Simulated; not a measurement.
## Hubbard U and Hund's J across started from the K2PtCl6 type

How do U, J and the bare interaction change with metal and anion across started from the K2PtCl6 type, for one kind of target window (d + anion p)?

Gaps and energies not marked as measured are computed: unnamed code, constrained RPA on non-magnetic parents, plane waves, PAW.

The structure was built from a prototype and need not be the compound's stable phase.

In doubt: RPA on norm-conserving files with a d shell is listed as unsure (in some of the runs), so the values of those runs are not to be relied on.

## Step 1: Method

The program's search for lower electronic states was switched off, so nothing shows that the parent states are the lowest. For each crystal the target bands are projected on local orbitals, and the static interaction is screened in the RPA by all transitions but those within the target. U, U′ and J are Kanamori means over the shell.

The input for K2CoI6 (started from the K2PtCl6 type) (Fm-3m):

```yaml
crystal:
  lattice:
    - [0.0, 5.56510646, 5.56510646]
    - [5.56510646, 0.0, 5.56510646]
    - [5.56510646, 5.56510646, 0.0]
  atoms:
    - { symbol: K, position: [0.25, 0.25, 0.25] }
    - { symbol: K, position: [0.75, 0.75, 0.75] }
    - { symbol: Co, position: [0.0, 0.0, 0.0] }
    - { symbol: I, position: [0.2349200274, 0.2349200274, 0.7650799726] }
    - { symbol: I, position: [0.7650799726, 0.7650799726, 0.2349200274] }
    - { symbol: I, position: [0.2349200274, 0.7650799726, 0.2349200274] }
    - { symbol: I, position: [0.7650799726, 0.2349200274, 0.7650799726] }
    - { symbol: I, position: [0.7650799726, 0.2349200274, 0.2349200274] }
    - { symbol: I, position: [0.2349200274, 0.7650799726, 0.7650799726] }
kpoints:
  mp_grid: { grid: [4, 4, 4] }
hamiltonian:
  xc: pbe
scf:
  occupations: { method: gaussian, width: 0.08 }
  n_extra_bands: 19
  max_iter: 150
  lower_state_search: "off"
output:
  crpa:
    kmesh: [2, 2, 2]
    target_bands: [v21, c2]
    projections: [{ species: Co, l: d, shell: 3 }, { species: I, l: p, shell: 5 }]
  local_orbitals:
    kmesh: [4, 4, 4]
    orbitals: [{ species: Co, l: d, shell: 3 }, { species: I, l: p, shell: 5 }]
    window: { bands: [v21, c2] }
    seedname: lo
```

## Step 2: The series

```csv
crystal,shell,start,response mesh,electrons in window,width W (eV),bare V (eV),U (eV),J (eV),U/V,U/W,time
K2CoI6 (started from the K2PtCl6 type) (Fm-3m),Co d,PBE,2×2×2,41.0,6.20,23.76,7.32,0.67,0.31,1.2,6.5 min
K2CuI6 (started from the K2PtCl6 type) (Fm-3m),Cu d,PBEsol,2×2×2,43.0,5.86,27.19,8.37,0.78,0.31,1.4,4.9 min
Cs2TcBr6 (started from the K2PtCl6 type) (Fm-3m),Tc d,LDA,2×2×2,39.0,8.32,14.85,6.00,0.42,0.40,0.7,4.5 min
K2RhI6 (started from the K2PtCl6 type) (Fm-3m),Rh d,LDA,2×2×2,41.0,7.51,16.18,5.40,0.45,0.33,0.7,5.6 min
```

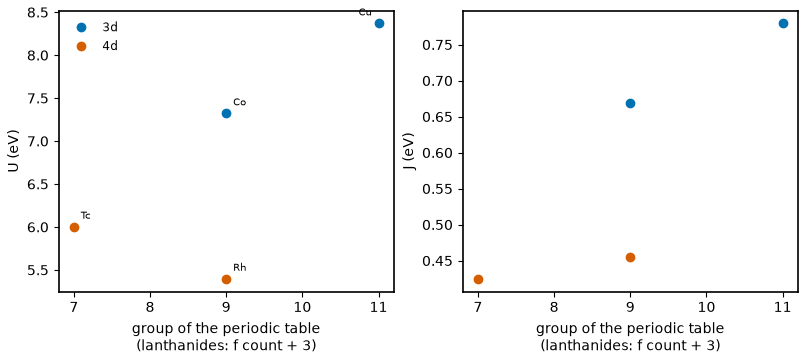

U and J by metal.

## Step 3: Summary of results

| Quantity | Value |
| --- | --- |
| K2CoI6 (started from the K2PtCl6 type) (Fm-3m) | U 7.32 eV, J 0.67 eV |
| K2CuI6 (started from the K2PtCl6 type) (Fm-3m) | U 8.37 eV, J 0.78 eV |
| Cs2TcBr6 (started from the K2PtCl6 type) (Fm-3m) | U 6.00 eV, J 0.42 eV |
| K2RhI6 (started from the K2PtCl6 type) (Fm-3m) | U 5.40 eV, J 0.45 eV |

U runs from 5.40 eV (K2RhI6 (started from the K2PtCl6 type) (Fm-3m)) to 8.37 eV (K2CuI6 (started from the K2PtCl6 type) (Fm-3m)), and the share of the bare interaction that survives from 31 to 40 %. By row, the means over the first table are V 25.5 and J 0.72 eV (3d, 2 crystals) and V 15.5 and J 0.44 eV (4d, 2 crystals). The rows hold different fillings, which move V as well. J keeps 79 % of its bare value on average, far more than U does. The parent state is non-magnetic and the interaction static (zero frequency); U depends on the window and the orbitals, so it belongs to this model alone. Cells that were relaxed were relaxed without spin, which shrinks those whose real ions carry large moments. A window that holds the anion p bands defines a model with explicit ligands; its U belongs to that model and is not the U of DFT+U.

Wall times in the study that this comes from, which may hold more runs than are used here (9 atoms, k-mesh 4×4×4), on shared hosts:

| run | level | formula | cutoff | screening k-mesh | empty bands | hardware | runs | wall time |
| --- | --- | --- | --- | --- | --- | --- | --- | --- |
| cell relaxation | PBEsol | K2CuI6 | 420 eV | – | – | 4 threads of Arm Neoverse V2 | 1 | 22 s |
| SCF and bands | PBEsol | K2CuI6 | 420 eV | – | – | 4 threads of Arm Neoverse V2 | 1 | 27 s |
| SCF and constrained RPA | PBEsol | K2CuI6 | 420 eV to 700 eV | 2×2×2 | – | 4 threads of Arm Neoverse V2 | 5 | 4.3 to 12 min each |
| cell relaxation | LDA | Cs2TcBr6 | 500 eV | – | – | 4 threads of Arm Neoverse V1 | 1 | 20 s |
| SCF and bands | LDA | Cs2TcBr6 | 500 eV | – | – | 4 threads of Arm Neoverse V1 | 1 | 25 s |
| SCF and constrained RPA | LDA | Cs2TcBr6 | 500 eV to 680 eV | 2×2×2 to 4×4×4 | – | 4 threads of Arm Neoverse V1 | 7 | 43 s to 6.8 min each |
| SCF and constrained RPA (altered settings) | LDA | Cs2TcBr6 | 500 eV | 2×2×2 | 76 to 152 | 4 threads of Arm Neoverse V1 | 2 | 10 to 15 s each |
| cell relaxation | PBE | K2CoI6 | 420 eV | – | – | 4 threads of Arm Neoverse V2 | 1 | 19 s |
| SCF and bands | PBE | K2CoI6 | 420 eV | – | – | 4 threads of Arm Neoverse V2 | 1 | 29 s |
| SCF and constrained RPA | PBE | K2CoI6; K2RhI6 | 420 eV to 1306.1 eV | 2×2×2 | – | 4 threads of Arm Neoverse V2 | 7 | 4.6 to 17 min each |
| cell relaxation | LDA | K2RhI6 | 420 eV | – | – | 4 threads of Arm Neoverse V2 | 1 | 26 s |
| SCF and bands | LDA | K2RhI6 | 420 eV | – | – | 4 threads of Arm Neoverse V2 | 1 | 29 s |
| SCF and constrained RPA | LDA | K2RhI6 | 420 eV to 540 eV | 2×2×2 | – | 4 threads of Arm Neoverse V2 | 4 | 4.2 to 11 min each |
| SCF and constrained RPA (altered settings) | LDA | K2RhI6 | 420 eV | 1×1×1 to 2×2×2 | various | 4 threads of Arm Neoverse V2 | 2 | 37 to 87 s each |

[Logs are printed without paths, hosts, clocks, repeated set-up lines and the standing remarks that a program may print on its own settings, such as how far it seeks lower states.]

[Hosts, paths, dates, database ids (printed as entryN), source tags and the programs' standing remarks are cut or masked in the printed files.]
